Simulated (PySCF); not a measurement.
## Electronic structure of C6H12N2 in real space

```xyz
20

C     3.9849   -0.4435    0.0893
C     2.6561   -0.3660    0.1233
C     1.8905    0.4096   -0.8243
N     0.6227    0.5626   -0.9141
N    -0.2524   -0.0574   -0.1384
C    -1.6165    0.4379   -0.1344
C    -2.1188    0.5264   -1.5724
C    -2.4728   -0.5068    0.7009
H     4.5445   -1.0208    0.8052
H     4.5547    0.0724   -0.6659
H     2.1147   -0.9051    0.8919
H     2.4517    0.9519   -1.5744
H     0.0547   -0.5147    0.7172
H    -1.6492    1.4463    0.3130
H    -1.4416    1.1445   -2.1540
H    -2.1508   -0.4654   -2.0162
H    -3.1140    0.9611   -1.5983
H    -3.5035   -0.1631    0.7131
H    -2.1152   -0.5507    1.7282
H    -2.4448   -1.5087    0.2782
```

Geometry: GFN2-xTB.

Theory: PySCF, PBE0/pcSseg-1, SCF density, gas phase, non-relativistic.

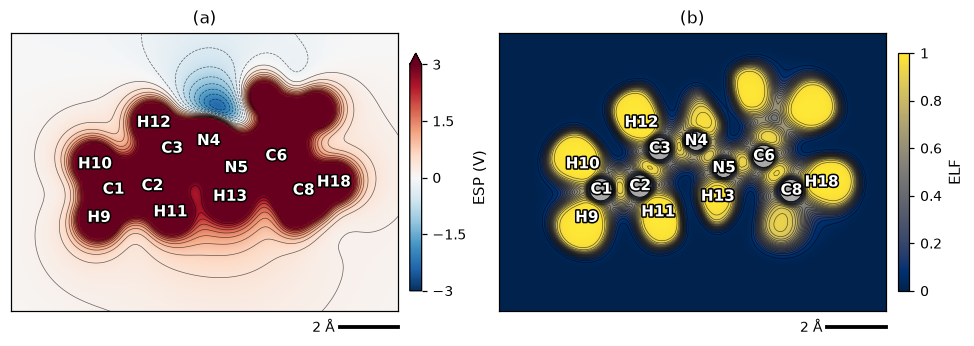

Figure 1. (a) molecular electrostatic potential; (b) electron localisation function on the plane of atoms C2, C3 and N4. Grey discs cover the atomic cores in the ELF map.

What do the fields say about this system?

Answer.
- Atoms in the plane: C, N and H.
- C–N (1.28 Å): the ELF peaks at about 0.90 between the atoms (a covalent bond).
- N–N (1.32 Å): the ELF peaks at about 0.90 between the atoms (localised, covalent bonding).
- C–C (1.33 Å): the ELF peaks at about 0.95 between the atoms (a multiple bond).
- N–H (1.02 Å): the ELF climbs to about 1 towards the hydrogen, as it does in any bond to H (an ordinary covalent bond to hydrogen).
- C–C (1.44 Å): the ELF peaks at about 0.95 between the atoms, as expected for localised, covalent bonding.
- The ELF also peaks beside N4, away from the bonds: lone-pair regions.
- In this plane, outside the dense part of the molecule, the potential is most negative (−2.3 V) near N4.

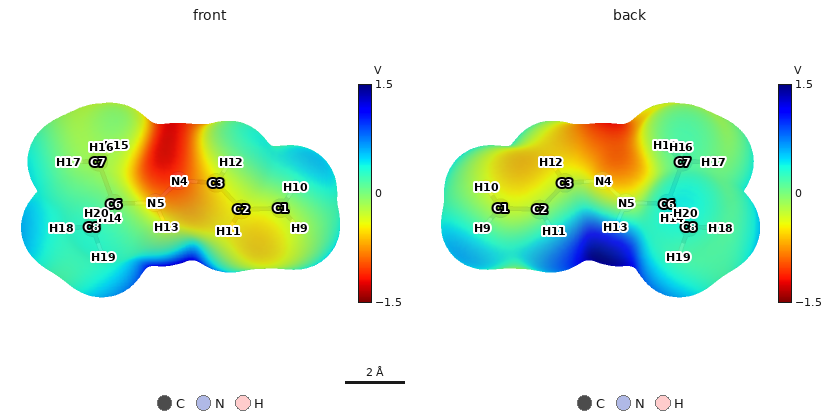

Figure 2. The molecular electrostatic potential painted on the density surface at 0.001 e/bohr³, seen from the front and from behind; the colour scale runs from red (negative) to blue (positive).

Where is the surface potential most negative and most positive?

Answer. The most negative region (about −1.2 V) lies over N4, the most positive (about +1.4 V) over H13. N4 is a likely acceptor of a hydrogen bond.

How polar is the molecule by this calculation?

Answer. Its dipole moment is 1.88 D.

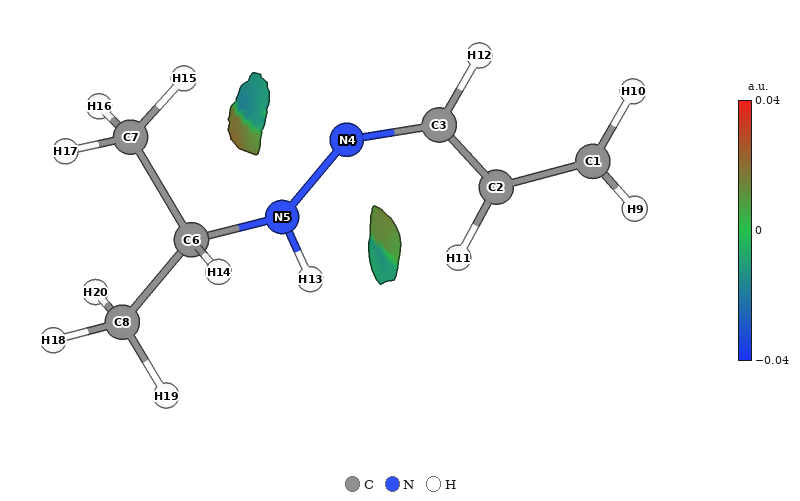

Figure 3. Non-covalent interaction (NCI) plot: the surface where the reduced density gradient is 0.6, for densities under 0.05 a.u., coloured by sign(λ₂)ρ; seen at a tilt.

Identify the weak interactions.

Answer. Between H15 and C7 on one side and N4 on the other: a weak contact, attractive (blue-green) on one side and crowded (olive to red) on the other; between H13 and N5 on one side and H11 and C2 on the other: a weak contact, attractive (blue-green) on one side and crowded (olive to red) on the other.

Time and hardware: the PBE0/pcSseg-1 NMR shielding run behind this (20 atoms in its input) needed 31 s (wall time) on one thread of Arm Neoverse V2, with a peak memory of 0.82 GiB. The host was shared with other jobs.
